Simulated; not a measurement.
# F-SnSn-F chair monolayer in a perpendicular field

Aim: how the F-SnSn-F chair monolayer screens a field along its normal, and what the field does to its bands. A positive field points along +c.

Main program and level: unnamed code; plane-wave DFT, PBE-D3(BJ), built-in PAW (set soft_1); PAW set soft_1.

## Step 1: Set-up

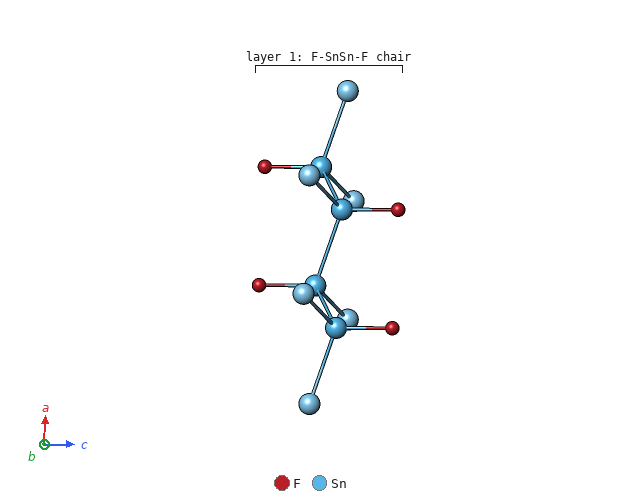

Start, viewed from the side, with the c axis across the page; fluorine red, tin blue. 2×1×1 cells are drawn. Some periodic images of atoms are drawn too.

The cell holds 4 atoms: 2 F and 2 Sn. Cell: a = 4.587 Å, b = 4.587 Å, c = 40.647 Å, α = 90.0°, β = 90.0°, γ = 120.0°. Vacuum lies along c.

## Step 2: Relaxing the slab

The starting cell is a guess, so the in-plane lattice and the atoms are relaxed first, with the slab cut off from its images along the normal.

File input.yaml:

```yaml
crystal:
  lattice:
    - [4.587, 0.0, 0.0]
    - [-2.2935, 3.9724585272, 0.0]
    - [0.0, 0.0, 40.6466666668]
  atoms:
    - { symbol: F, position: [0.6666666667, 0.3333333333, 0.440380515] }
    - { symbol: Sn, position: [0.6666666667, 0.3333333333, 0.4886009513] }
    - { symbol: Sn, position: [0.3333333333, 0.6666666667, 0.5113990487] }
    - { symbol: F, position: [0.3333333333, 0.6666666667, 0.559619485] }
  periodic: [true, true, false]
kpoints:
  mp_grid: { grid: [12, 12, 1] }
hamiltonian:
  xc: pbe
  dispersion: d3bj
  pseudopotentials: { kind: paw, paw: { folder: soft_1 } }
scf:
  occupations: { method: fermi_dirac, width: 0.05 }
  convergence: { dr2_threshold: 1.0e-09 }
relax:
  f_tol: 0.004
  max_steps: 90
  cell: {}
output:
  write_potential: true
  write_density: true
  volumetric_format: npy
```

On the command line:

```sh
> dft run input.yaml --threads 2 --pin off --max-ram 3072MiB --backend cpu --events-out ev --progress --plain --runs-dir out
```

Numbers of over 12 decimals in the logs are rounded to 6 here.

The log of the run:

```text
Warning: relax.cell: scf.convergence.dr2_threshold = 1e-9 eV is looser than the 1.8146884511e-10 eV advised for a relaxation that steers and ends on the stress (1e-10 eV for each atom of the cell: 4, times the square of relax.cell.stress_2d_tol = 0.05 N/m over 14.8 Å (the atoms' height at the walk's start and 5 Å past either face), 3.368e-2 GPa, over a crystal's default 0.05). What an SCF threshold leaves in a stress goes as its square root, and in the free energy as the threshold itself, and one threshold admits the most on a small cell: [figures from the program's tests cut] Set scf.convergence.dr2_threshold to 1.8146884511e-10 eV or tighter. [rest of the remark cut]
Engine: dft, aarch64-unknown-linux-gnu
Pseudopotentials: kind: paw
Pseudopotential: F, paw, valence charge 7, recommended cutoff 420 eV (normal), soft_1/F.paw
Pseudopotential: Sn, paw, valence charge 14, recommended cutoff 420 eV (normal), soft_1/Sn.paw
Functional definition: PBE
  parameter kappa = 0.804
  parameter beta = 0.066725
  exchange = pbe_x(kappa = kappa, mu = beta*pi^2/3)
  correlation = pbe_c(beta = beta)
Crystal: 4 atoms, lattice volume = 740.650 Å³
Basis set: ecut = 420 eV, 14625 PW (Γ), exchange–correlation on 64×64×576 points (8 copies of the dense FFT grid, shifted against one another)
Bands: 26, of which v1, the nominal top of the filled ones, is band 21 counted from 1 (20 counted from 0)
Symmetry: 12 space group operations
Space group: P-3m1 (ITA 164), of the structure as read, at distance tolerance 9.0e-5 Å
k-points: 19 of 144
Non-local potential: F, projectors of the file, l = 0: 2, l = 1: 2, l = 2: 1
Non-local potential: Sn, projectors of the file, l = 0: 2, l = 1: 2, l = 2: 2, l = 3: 1
PAW form: soft (Blöchl's): semilocal exchange-correlation on the pseudo side does not see the compensation charge
PAW one-centre angular grid: F, 110 points (default); XC on 64 Gauss nodes
PAW one-centre angular grid: Sn, 590 points (default); XC on 64 Gauss nodes
Initial density: superposition of atomic densities (neutral atoms: chi_scale 0, normalization atom)
Initial wavefunctions: pseudopotential atomic-orbital guess
Functional: x = pbe(κ = 0.804, μ = 0.219515), c = pbe(β = 0.066725)
SCF iter   1: F=—  HF=-13667.352923 eV  |F-HF|=—  |Δ(HF+E_count)|=         —  Δρ=3.04e-2  dr2=7.71e0  ethr=3.10e-3  ⟨swp⟩=13.6  Hψ=3425  notcnv=0
preconditioner: auto → LDOS  [metal: Δε(μ)=0.102 eV  Ē_g=9.982 eV  σ=0.050 eV  W_gap=0.47  n_scr=62 (ndim 8)  ℏωp=5.8 eV  f_vac=0.832  D(μ)=0.83/eV (n_scr^D=4)  β→1.0]
SCF iter   2: F=—  HF=-13667.744474 eV  |F-HF|=—  |Δ(HF+E_count)|=   3.92e-1  Δρ=4.91e-2  dr2=1.35e1  ethr=3.10e-3  ⟨swp⟩=6.4  Hψ=1702  notcnv=0  defer=6
SCF iter   3: F=—  HF=-13665.161399 eV  |F-HF|=—  |Δ(HF+E_count)|=    2.58e0  Δρ=6.22e-3  dr2=1.31e-1  ethr=3.10e-3  ⟨swp⟩=4.3  Hψ=1458  notcnv=0  defer=9
SCF iter   4: F=—  HF=-13665.194436 eV  |F-HF|=—  |Δ(HF+E_count)|=   3.30e-2  Δρ=3.35e-3  dr2=1.62e-1  ethr=3.11e-4  ⟨swp⟩=5.4  Hψ=1485  notcnv=0  defer=7
SCF iter   5: F=—  HF=-13665.154793 eV  |F-HF|=—  |Δ(HF+E_count)|=   3.96e-2  Δρ=1.32e-3  dr2=2.09e-2  ethr=3.11e-4  ⟨swp⟩=4.4  Hψ=808  notcnv=0  defer=7
SCF iter   6: F=—  HF=-13665.149679 eV  |F-HF|=—  |Δ(HF+E_count)|=   5.11e-3  Δρ=1.04e-4  dr2=7.60e-5  ethr=4.97e-5  ⟨swp⟩=3.2  Hψ=1075  notcnv=0  defer=8
SCF iter   7: F=—  HF=-13665.149721 eV  |F-HF|=—  |Δ(HF+E_count)|=   4.19e-5  Δρ=3.23e-5  dr2=5.87e-6  ethr=1.81e-7  ⟨swp⟩=4.8  Hψ=1446  notcnv=0  defer=8
SCF iter   8: F=—  HF=-13665.149717 eV  |F-HF|=—  |Δ(HF+E_count)|=   3.51e-6  Δρ=8.50e-6  dr2=5.02e-7  ethr=1.40e-8  ⟨swp⟩=2.8  Hψ=943  notcnv=0  defer=8
SCF iter   9: F=—  HF=-13665.149844 eV  |F-HF|=—  |Δ(HF+E_count)|=   1.27e-4  Δρ=2.75e-6  dr2=1.05e-7  ethr=1.20e-9  ⟨swp⟩=3.1  Hψ=1103  notcnv=0  defer=8
SCF iter  10: F=—  HF=-13665.149844 eV  |F-HF|=—  |Δ(HF+E_count)|=   6.26e-8  Δρ=4.17e-7  dr2=3.27e-9  ethr=2.49e-10  ⟨swp⟩=3.5  Hψ=999  notcnv=0  defer=8
SCF iter  11: F=-13665.149844 eV  HF=-13665.149844 eV  |F-HF|=1.00e-10  |Δ(HF+E_count)|=   2.04e-8  Δρ=1.18e-7  dr2=1.01e-10  ethr=2.38e-12  ⟨swp⟩=13.3  Hψ=4170  notcnv=0
SCF 1 converged in 11 iterations: F = -13665.149844 eV  dr2 = 1.01e-10
  greatest PAW one-centre occupation: 0.992 electrons in one spin orbital (limit 2), on the Sn atom at site 2 (counted from 0), in its partial waves of l = 2
relax step   1: F+E_penalty+E_count = -13665.14984444 eV  Δ(F+E_penalty+E_count) = +0.000e0 eV  max|allowed force component| = 2.626e-1 eV/Å  Δτ_max = 0.0000 Å  P = +2.416 N/m  Ω = 740.650 Å³  fix = [c, alpha, beta]  reactions: c +0.000 N/m  (11 SCF iters, accepted)
Crystal: 4 atoms, lattice volume = 774.381 Å³
Basis set: ecut = 420 eV, 15117 PW (Γ), exchange–correlation on 64×64×576 points (8 copies of the dense FFT grid, shifted against one another)
Initial density: handed on by an earlier stage of this run
Initial wavefunctions: those handed on with the density
iter 1 solved again at ethr=9.62e-4 eV; its pass at ethr=3.10e-3 eV (dr2=4.04e-1 eV) is discarded
SCF iter   1: F=—  HF=-13665.380561 eV  |F-HF|=—  |Δ(HF+E_count)|=         —  Δρ=1.20e-2  dr2=4.03e-1  ethr=9.62e-4  ⟨swp⟩=2.1  Hψ=4152  notcnv=0
preconditioner: auto → LDOS  [insulator: Δε(μ)=0.827 eV  Ē_g=17.340 eV  σ=0.050 eV  W_gap=0.73  n_scr=74 (ndim 8)  ℏωp=8.2 eV  f_vac=0.855  D(μ)=0.22/eV (n_scr^D=2)  ε∞_Penn≈1.2  β→1.0]
SCF iter   2: F=—  HF=-13665.456044 eV  |F-HF|=—  |Δ(HF+E_count)|=   7.55e-2  Δρ=1.10e-2  dr2=6.31e-1  ethr=9.59e-4  ⟨swp⟩=4.7  Hψ=1212  notcnv=0
SCF iter   3: F=—  HF=-13665.307954 eV  |F-HF|=—  |Δ(HF+E_count)|=   1.48e-1  Δρ=3.71e-3  dr2=6.65e-2  ethr=9.59e-4  ⟨swp⟩=4.0  Hψ=1356  notcnv=0  defer=13
SCF iter   4: F=—  HF=-13665.291874 eV  |F-HF|=—  |Δ(HF+E_count)|=   1.61e-2  Δρ=4.74e-4  dr2=9.87e-4  ethr=1.58e-4  ⟨swp⟩=3.0  Hψ=1125  notcnv=0  defer=13
SCF iter   5: F=—  HF=-13665.291811 eV  |F-HF|=—  |Δ(HF+E_count)|=   6.30e-5  Δρ=1.02e-4  dr2=2.85e-5  ethr=2.35e-6  ⟨swp⟩=3.9  Hψ=1142  notcnv=0  defer=13
SCF iter   6: F=—  HF=-13665.291778 eV  |F-HF|=—  |Δ(HF+E_count)|=   3.28e-5  Δρ=1.50e-5  dr2=7.04e-7  ethr=6.78e-8  ⟨swp⟩=3.1  Hψ=1002  notcnv=0  defer=13
SCF iter   7: F=—  HF=-13665.291909 eV  |F-HF|=—  |Δ(HF+E_count)|=   1.31e-4  Δρ=2.26e-6  dr2=2.08e-8  ethr=1.68e-9  ⟨swp⟩=3.3  Hψ=1095  notcnv=0  defer=13
SCF iter   8: F=—  HF=-13665.291909 eV  |F-HF|=—  |Δ(HF+E_count)|=   1.41e-7  Δρ=6.00e-7  dr2=1.70e-9  ethr=4.95e-11  ⟨swp⟩=3.2  Hψ=1166  notcnv=0  defer=13
SCF iter   9: F=-13665.291909 eV  HF=-13665.291909 eV  |F-HF|=3.30e-9  |Δ(HF+E_count)|=   4.04e-8  Δρ=1.13e-7  dr2=5.36e-11  ethr=2.38e-12  ⟨swp⟩=13.2  Hψ=4076  notcnv=0
[...]
SCF iter   8: F=-13665.399821 eV  HF=-13665.399821 eV  |F-HF|=4.32e-9  |Δ(HF+E_count)|=   3.37e-8  Δρ=2.65e-7  dr2=3.72e-10  ethr=2.38e-12  ⟨swp⟩=12.8  Hψ=3974  notcnv=0
SCF 3 converged in 8 iterations: F = -13665.399821 eV  dr2 = 3.72e-10
relax step   3: F+E_penalty+E_count = -13665.39982097 eV  Δ(F+E_penalty+E_count) = -1.079e-1 eV  max|allowed force component| = 9.454e-2 eV/Å  Δτ_max = 0.0016 Å  P = +0.935 N/m  Ω = 817.930 Å³  energy of the carried Pulay correction = -9.880e-3 eV  fix = [c, alpha, beta]  reactions: c +0.000 N/m  (8 SCF iters, accepted)
[...]
relax step   4: F+E_penalty+E_count = -13665.41924763 eV  Δ(F+E_penalty+E_count) = -1.943e-2 eV  max|allowed force component| = 2.458e-2 eV/Å  Δτ_max = 0.0113 Å  P = +0.136 N/m  Ω = 843.300 Å³  energy of the carried Pulay correction = -1.291e-2 eV  fix = [c, alpha, beta]  reactions: c +0.000 N/m  (7 SCF iters, accepted)
[...]
relax step   5: F+E_penalty+E_count = -13665.41934930 eV  Δ(F+E_penalty+E_count) = -1.017e-4 eV  max|allowed force component| = 4.268e-3 eV/Å  Δτ_max = 0.0040 Å  P = +0.009 N/m  Ω = 847.461 Å³  energy of the carried Pulay correction = -1.340e-2 eV  fix = [c, alpha, beta]  reactions: c +0.000 N/m  (6 SCF iters, accepted)
[...]
relax step   6: F+E_penalty+E_count = -13665.41931601 eV  Δ(F+E_penalty+E_count) = +3.329e-5 eV  max|allowed force component| = 1.410e-3 eV/Å  Δτ_max = 0.0003 Å  P = -0.000 N/m  Ω = 847.772 Å³  energy of the carried Pulay correction = -1.344e-2 eV  fix = [c, alpha, beta]  reactions: c -0.000 N/m  (5 SCF iters, accepted)
[...]
relax step   7: F+E_penalty+E_count = -13665.45986139 eV  Δ(F+E_penalty+E_count) = -4.055e-2 eV  max|allowed force component| = 6.102e-3 eV/Å  Δτ_max = 0.0000 Å  P = +0.404 N/m  Ω = 847.772 Å³  fix = [c, alpha, beta]  reactions: c +0.000 N/m  stress off target by 4.04e-1 N/m on what of the cell is left free  SCF on the basis re-selected at this cell (its energy is not comparable with the rows above)  (7 SCF iters)
[...]
relax step   8: F+E_penalty+E_count = -13665.46419093 eV  Δ(F+E_penalty+E_count) = -4.330e-3 eV  max|allowed force component| = 7.702e-3 eV/Å  Δτ_max = 0.0106 Å  P = +0.117 N/m  Ω = 863.936 Å³  energy of the carried Pulay correction = -2.035e-3 eV  fix = [c, alpha, beta]  reactions: c +0.000 N/m  (7 SCF iters, accepted)
[...]
relax step   9: F+E_penalty+E_count = -13665.46322928 eV  Δ(F+E_penalty+E_count) = +9.616e-4 eV  max|allowed force component| = 1.092e-3 eV/Å  Δτ_max = 0.0050 Å  P = -0.049 N/m  Ω = 873.993 Å³  energy of the carried Pulay correction = -3.497e-3 eV  fix = [c, alpha, beta]  reactions: c -0.000 N/m  (7 SCF iters, accepted)
iter 1 solved again at ethr=5.23e-7 eV; its pass at ethr=3.10e-3 eV (dr2=2.20e-4 eV) is discarded
SCF iter   1: F=—  HF=-13665.466529 eV  |F-HF|=—  |Δ(HF+E_count)|=         —  Δρ=7.07e-5  dr2=6.21e-6  ethr=5.23e-7  ⟨swp⟩=5.2  Hψ=5606  notcnv=0
preconditioner: auto → LDOS  [insulator: Δε(μ)=0.493 eV  Ē_g=7.905 eV  σ=0.050 eV  W_gap=0.72  n_scr=74 (ndim 8)  ℏωp=5.3 eV  f_vac=0.857  D(μ)=0.23/eV (n_scr^D=2)  ε∞_Penn≈1.5  β→1.0]
SCF iter   2: F=—  HF=-13665.467046 eV  |F-HF|=—  |Δ(HF+E_count)|=   5.17e-4  Δρ=5.18e-5  dr2=1.42e-5  ethr=1.48e-8  ⟨swp⟩=3.2  Hψ=1080  notcnv=0
SCF iter   3: F=—  HF=-13665.467040 eV  |F-HF|=—  |Δ(HF+E_count)|=   6.51e-6  Δρ=2.55e-5  dr2=4.22e-6  ethr=1.48e-8  ⟨swp⟩=3.2  Hψ=1001  notcnv=0
SCF iter   4: F=—  HF=-13665.467055 eV  |F-HF|=—  |Δ(HF+E_count)|=   1.49e-5  Δρ=6.72e-6  dr2=2.93e-7  ethr=1.00e-8  ⟨swp⟩=2.9  Hψ=899  notcnv=0
SCF iter   5: F=—  HF=-13665.467055 eV  |F-HF|=—  |Δ(HF+E_count)|=   1.49e-7  Δρ=2.17e-6  dr2=2.49e-8  ethr=6.97e-10  ⟨swp⟩=2.3  Hψ=766  notcnv=0
SCF iter   6: F=-13665.467055 eV  HF=-13665.467055 eV  |F-HF|=3.24e-10  |Δ(HF+E_count)|=   2.44e-8  Δρ=4.59e-7  dr2=9.61e-10  ethr=2.38e-12  ⟨swp⟩=16.7  Hψ=5168  notcnv=0
SCF 10 converged in 6 iterations: F = -13665.467055 eV  dr2 = 9.61e-10
relax step  10: F+E_penalty+E_count = -13665.46705479 eV  Δ(F+E_penalty+E_count) = -3.826e-3 eV  max|allowed force component| = 5.342e-4 eV/Å  Δτ_max = 0.0000 Å  P = -0.031 N/m  Ω = 873.993 Å³  fix = [c, alpha, beta]  reactions: c -0.000 N/m  stress off target by 3.14e-2 N/m on what of the cell is left free  SCF on the basis re-selected at this cell (its energy is not comparable with the rows above)  (6 SCF iters)
basis re-selected at this cell: Δ(F+E_penalty+E_count) = -3.826e-3 eV, ΔP = +0.017 N/m vs the last step (what re-selecting the basis moved, of the pressure what is left beyond the Pulay correction that the steps carried, after the strain that the cell walked since its last selection, with what the two solves' SCF thresholds leave and, on support functions, any second-order correction that the steps lacked; it is no m [...]
WARN: The output density's exchange-correlation potential varies sharply where the density is thin. Do not read a vacuum level from v_tot or v_xc, or from such a field of the output density. On a cell that repeats whose density bears no net charge and no dipole along the vacuum's axis use v_es (v_loc + v_h of the components); under efield.dipole_correction with no amplitude use v_es + v_field, which holds any externa [...]
SCF converged after 6 iterations
Free energy (F): -13665.467055 eV
Harris-Foulkes:  -13665.467055 eV  (|F-HF|=3.24e-10)
Internal energy: -13665.465067 eV  (E = F + TS)
E sigma→0 (E₀):  -13665.466061 eV
Entropy (-TS):   -0.001988 eV (-0.497 meV/atom)
Fermi energy:    -6.880655 eV
--- Per-component energies (eV) ---
  E_band       = -873.162196
  E_kinetic    = 727.278866
  E_local      = -68405.587678  (includes V_loc(G=0)·N_el)
  E_nonlocal   = 463.804436
  E_hartree    = 33744.407174
  E_xc         = -402.948908
  E_vxc        = -354.128273  (∫ρ·V_xc dr)
  E_paw        = -9149.114751  (= ΣΔE_a)
  E_vpaw       = -793.343261  (= ΣTr[D̂ρ^β])
  E_aug_tail   = 0.001973  (compensation charges beyond the density's cutoff)
  E_ewald      = 29357.005791
  E_disp       = -0.311970  (pairwise vdW)
  E_smearing   = -0.001988  (= −TS)
  E_closure    = -0.000000  (closes the sum)
  Σ components = -13665.467055   (vs F -13665.467055, Δ=0.00e0)
--- Forces (eV/Å), atoms counted from 1 ---
  atom   1  F      0.00000000    -0.00000000     0.00053423
  atom   2  Sn     0.00000000    -0.00000000    -0.00039165
  atom   3  Sn     0.00000000     0.00000000     0.00039165
  atom   4  F     -0.00000000     0.00000000    -0.00053423
  max |Σ_I F_I| component: 1.16e-18 eV/Å
--- 2D stress c σ (N/m, compression-positive) ---
       -0.031435      -0.000000       0.000000
       -0.000000      -0.031435       0.000000
        0.000000       0.000000      -0.000000
  P = ½ c Tr σ = -0.0314 N/m
--- Band table (eV; the first three rows and the last of 19) ---
  k-point 0: bands = [... 17 lower, -10.2152, -10.2152, -7.6809, -6.9268, -6.9268, -5.0708, -3.5455, -3.5455, ... 1 higher]
  k-point 1: bands = [... 17 lower, -10.2144, -10.2064, -8.1730, -7.0114, -6.4336, -5.0078, -3.5642, -3.3532, ... 1 higher]
  k-point 2: bands = [... 17 lower, -10.2126, -10.1838, -8.8057, -7.2106, -5.8661, -4.8406, -3.4233, -2.8359, ... 1 higher]
  k-point 18: bands = [... 17 lower, -10.2383, -9.9405, -9.9405, -8.4961, -3.1486, -3.1486, -2.7450, -2.7450, ... 1 higher]
  the weakly bound empty levels are not read free of the cell's end (no_gap_told)
--- Relaxed structure (8 steps of the walk, 8 accepted, 2 SCFs on fresh bases) ---
  F+E_penalty+E_count = -13665.46705479 eV   max|allowed force component| = 5.342e-4 eV/Å   (the final SCF, on the basis selected at the relaxed cell)
  cell:  # Å, volume = 873.9926 Å³
    - [4.982830, 0, 0]
    - [-2.491415, 4.315257, 0]
    - [0, 0, 40.6466666668]
  atoms:
    - { symbol: F, position: [0.666667, 0.333333, 0.445134] }
    - { symbol: Sn, position: [0.666667, 0.333333, 0.493402] }
    - { symbol: Sn, position: [0.333333, 0.666667, 0.506598] }
    - { symbol: F, position: [0.333333, 0.666667, 0.554866] }
```

Wall time 1.8 min (2 threads of Arm Neoverse V2, shared host); peak memory 1.1 GiB; 3.6 min of CPU time.

The steps of the relaxation:

| step | energy less that of the first step (eV) | largest force component (eV/Å) | volume (Å³) |
| --- | --- | --- | --- |
| 1 | 0.0000 | 0.2626 | 740.65 |
| 2 | -0.1421 | 0.2451 | 774.38 |
| 3 | -0.2500 | 0.0945 | 817.93 |
| 4 | -0.2694 | 0.0246 | 843.30 |
| 5 | -0.2695 | 0.0043 | 847.46 |
| 6 | -0.2695 | 0.0014 | 847.77 |
| 7* | -0.3100 | 0.0061 | 847.77 |
| 8 | -0.3143 | 0.0077 | 863.94 |
| 9 | -0.3134 | 0.0011 | 873.99 |
| 10* | -0.3172 | 0.0005 | 873.99 |

Relaxation steps marked * repeat the geometry before them on a plane-wave basis chosen anew for their cell, so energy and pressure can jump there.

Forces are held to the 12 operations that the run works with; a distortion that breaks them can't arise in this run.

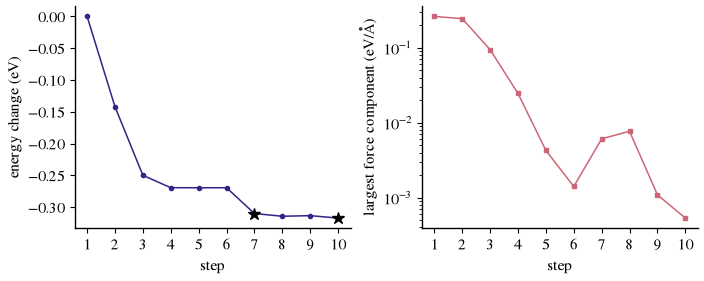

Energy and largest force along the relaxation. Stars mark steps on a basis chosen anew.

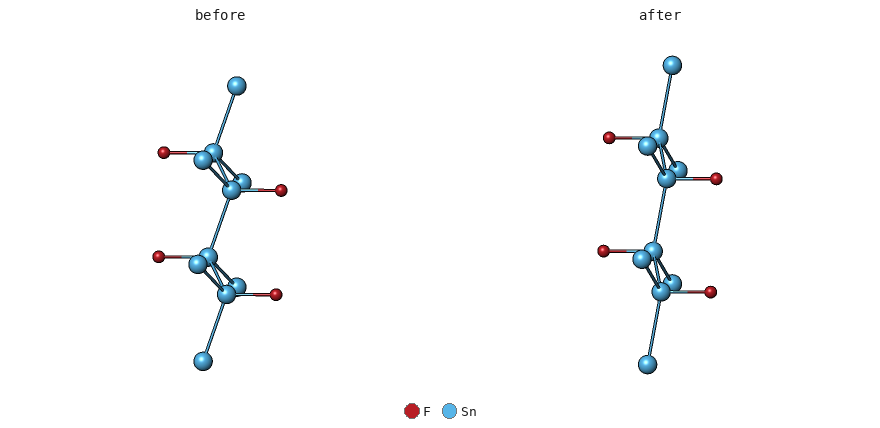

Before and after, at one scale.

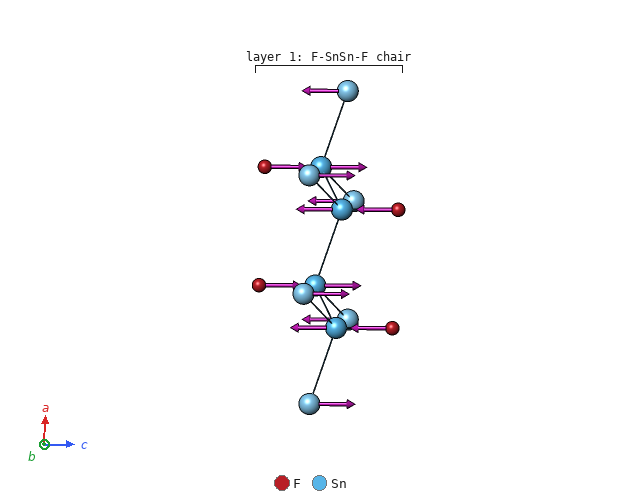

Displacements in the relaxation, exaggerated, measured against the changing cell; the longest in the cell stands for 0.20 Å. 2×1×1 cells are drawn. Some periodic images of atoms are drawn too.

| cell as run | before | after | change |
| --- | --- | --- | --- |
| a (Å) | 4.587 | 4.983 | +8.6 % |
| b (Å) | 4.587 | 4.983 | +8.6 % |

The atoms that moved most (Å, along periodic axes as changes of fractional coordinates times the final cell, across vacuum about the mean position):

| atom | dx | dy | dz | length |
| --- | --- | --- | --- | --- |
| Sn3 | 0.000 | 0.000 | -0.195 | 0.195 |
| Sn2 | 0.000 | 0.000 | 0.195 | 0.195 |
| F1 | 0.000 | 0.000 | 0.193 | 0.193 |
| F4 | 0.000 | 0.000 | -0.193 | 0.193 |

Final coordinates:

```cif
data_structure
_symmetry_space_group_name_H-M 'P 1'
_symmetry_Int_Tables_number 1
_cell_length_a 4.9828
_cell_length_b 4.9828
_cell_length_c 40.6467
_cell_angle_alpha 90.000
_cell_angle_beta 90.000
_cell_angle_gamma 120.000
_cell_volume 873.99
loop_
_atom_site_label
_atom_site_type_symbol
_atom_site_fract_x
_atom_site_fract_y
_atom_site_fract_z
_atom_site_occupancy
F1 F 0.66667 0.33333 0.44513 1
Sn2 Sn 0.66667 0.33333 0.49340 1
Sn3 Sn 0.33333 0.66667 0.50660 1
F4 F 0.33333 0.66667 0.55487 1
```

This step gave:

| Property | Result |
| --- | --- |
| energy at zero smearing | -13665.4661 eV |

The lattice constant a goes from 4.587 to 4.983 Å.

(Continued in part 2 of 2.)

[Logs are printed without paths, hosts, clocks, repeated set-up lines and the standing remarks that a program may print on its own settings, such as how far it seeks lower states.]

[Hosts, paths, dates, database ids (printed as entryN), source tags and the programs' standing remarks are cut or masked in the printed files.]

[Maps of the electrostatic potential energy from the program leave out the sawtooth potential of an applied field or a dipole correction, so their vacuum need not be flat; planar profiles and work functions include it.]
